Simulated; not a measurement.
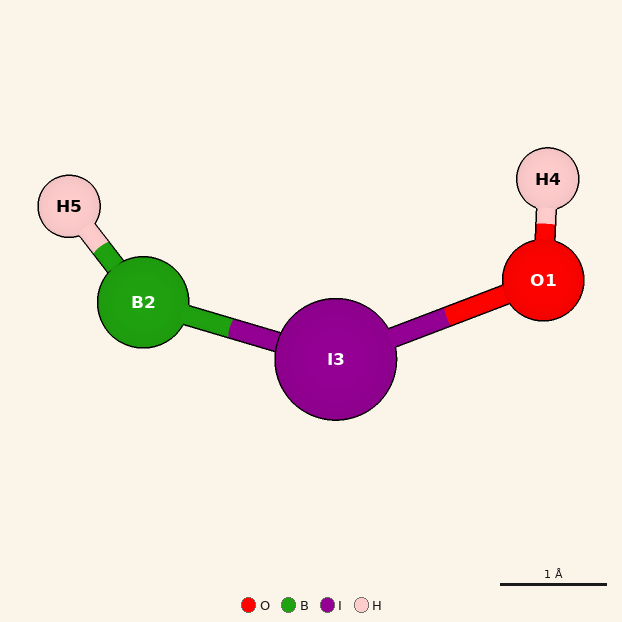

Atoms carry their numbers in the input. The computed structure is the end point of a PBE0-D4/def2-TZVP optimisation. No frequency run is at hand to confirm it as a minimum.

Give these bond angles: I3–O1–H4, I3–B2–H5, O1–I3–B2.

```tsv
angle	degrees
I3–O1–H4	111.4
I3–B2–H5	145.5
O1–I3–B2	143.6
```

Run time: the PBE0-D4/def2-TZVP run behind this (5 atoms in its input) took 12 s of wall time on 2 threads of Arm Neoverse V2. The host was shared, so the time is rough. The program was a development build.
